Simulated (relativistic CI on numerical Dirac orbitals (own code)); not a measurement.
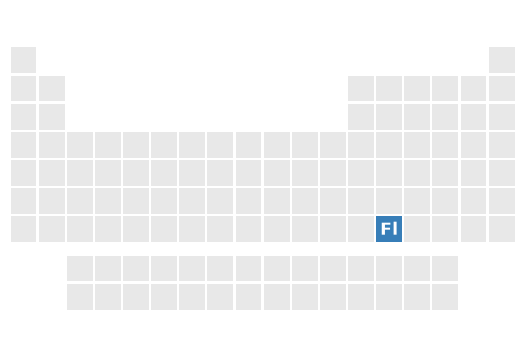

*The place of flerovium in the periodic table.*

# Relativistic CI calculation, with input and output: Fl³⁺

System: Fl³⁺.
Method: Dirac-Coulomb-Breit CI, KLI orbitals optimised for each configuration, model QED (radiative potential, 1s self-energy scaled to tabulated hydrogen-like ionisation energies), numerical settings as typed (relativistic CI on numerical Dirac orbitals, in-house).

Input:
```
atom Fl  Z=114  charge=3  electrons=111
nucleus A=290  rms_radius_fm=6.1036
hamiltonian dirac-coulomb  breit=on  qed=on  c_scale=1
orbitals kli  potential=per-configuration
slater_scale 1
correlation none
mixing on
grid step=0.0125 r_max=80.9
scf mixing=0.4 start=green max_iterations=1 tolerance=2e-08 node_fill=0.05
configurations
  [Rn] 5f14 6d10 7s
  [Rn] 5f14 6d9 7s2
end
```

The run was one of a batch that the task file lists, launched with:
```bash
python <driver script> task.json out
```

The program writes its results to a structured record and prints no log; tables and figures of this report are taken from that record.

What the run reported:

| quantity | value |
| --- | --- |
| outcome | not converged |
| hardware | 1 CPU thread, shared host |

Diagnosis:

One thing in this input was made wrong on purpose: iterations. The run did not meet its convergence test, so its last values are not results. Caveats: SCF of 1s2 2s2 2p6 3s2 3p6 3d10 4s2 4p6 4d10 4f14 5s2 5p6 5d10 5f14 6s2 6p6 6d10 7s did not converge.
